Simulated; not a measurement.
# U-revPBE/STO-3G run of CF3 (SMILES F[C](F)F)

What is the electronic atomisation energy of CF3 at U-revPBE/STO-3G? 

The calculation is run with an electronic-structure code.

31 further runs of the same task are left out: 6 that didn't finish, 25 set aside as unsound or not needed.

## 1. The structure to begin with

CF3: 4 atoms, total charge 0, spin state doublet. SMILES: `F[C](F)F`. Geometry: relaxed at PBE0-D4/def2-TZVP.

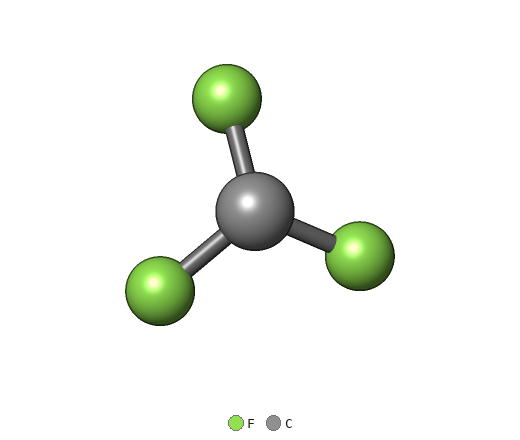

Viewed from a chosen angle; fluorine green, carbon grey.

## 2. The energy at U-revPBE/STO-3G

Contents of job.yaml:

```yaml
crystal:
  periodic: [false, false, false]
  atoms:
    - {symbol: F, position_ang: [-1.227500, 0.024900, 0.265400]}
    - {symbol: C, position_ang: [-0.039500, -0.059500, -0.286700]}
    - {symbol: F, position_ang: [0.658900, -1.044900, 0.227300]}
    - {symbol: F, position_ang: [0.608100, 1.079500, -0.205900]}
basis:
  gaussian: {orbitals: STO-3G}
magnetization: {spin_polarized: true, initial_magnetization: 1}
hamiltonian: {xc: {name: revPBE}}
accuracy: high
```

Command:

```console
$ dft run job.yaml --threads 1 --pin off --max-ram 2610MiB --events-out events.jsonl --progress --plain --runs-dir runs
```

Log:

```text
Warning: RAYON_NUM_THREADS=1 ignored (pool sized by the plan → 1); use --threads N
Functional definition: revPBE
  name "revPBE"
  parameter kappa = 1.245
  parameter beta = 0.06672455060314922
  exchange = pbe_x(kappa = kappa, mu = beta*pi^2/3)
  correlation = pbe_c(beta = beta)
366 factors; integrals over basis functions are off by at most 4.2e-8 eV
mean field evaluation 1: about -9051.6885 eV, gradient 8.2e0 eV
mean field evaluation 2: about -9051.7111 eV, gradient 9.0e0 eV
mean field evaluation 4: about -9052.1610 eV, gradient 5.3e-2 eV
mean field evaluation 8: about -9052.1123 eV, gradient 4.6e-3 eV
mean field evaluation 16: about -9052.1123 eV, gradient 4.5e-8 eV
mean field -9052.11232054 eV, -332.6589920379 hartree, gradient 4.5e-8 eV, S^2 0.750382; 0 other end points of the search recorded, 0 dependent functions left out
reference -9052.11232151 eV, -332.6589920734 hartree; 17, 16 occupied and 3, 4 virtual orbitals, 366 factors
Total energy: -9052.11232151 eV, -332.6589920734 hartree
```

It took 1.6 s on 1 thread of Arm Neoverse V2, shared host; peak memory 0.12 GiB.

## 3. The C atom, same level

Contents of job.yaml:

```yaml
crystal:
  periodic: [false, false, false]
  atoms:
    - symbol: C
      position_ang: [0.000000, 0.000000, 0.000000]
basis:
  gaussian:
    orbitals: STO-3G
magnetization:
  spin_polarized: true
  initial_magnetization: 2
hamiltonian:
  xc: {name: revPBE}
accuracy: high
```

Run the same way, it converges to -37.33887 Eh (log not shown).

## 4. The F atom, same level

Contents of input.yaml:

```yaml
crystal:
  periodic: [false, false, false]
  atoms:
    - symbol: F
      position_ang: [0.000000, 0.000000, 0.000000]
basis:
  gaussian:
    orbitals: STO-3G
magnetization:
  spin_polarized: true
  initial_magnetization: 1
hamiltonian:
  xc: {name: revPBE}
accuracy: high
```

Run the same way, it converges to -98.24365 Eh (log not shown).

## 5. Summary of results

At U-revPBE/STO-3G:

| quantity | value |
| --- | --- |
| molecule: total energy | -332.65899 Eh |
| molecule: ⟨S²⟩ | 0.750 |
| C atom: total energy | -37.33887 Eh |
| C atom: ⟨S²⟩ | 2.000 |
| F atom: total energy | -98.24365 Eh |
| F atom: ⟨S²⟩ | 0.750 |
| electronic atomisation energy | 16.033 eV |

Taking the molecule apart into free atoms costs 16.03 eV (370 kcal/mol), before zero-point energy and without spin-orbit coupling. In a minimal basis such a difference can be off by several eV, whatever the method.
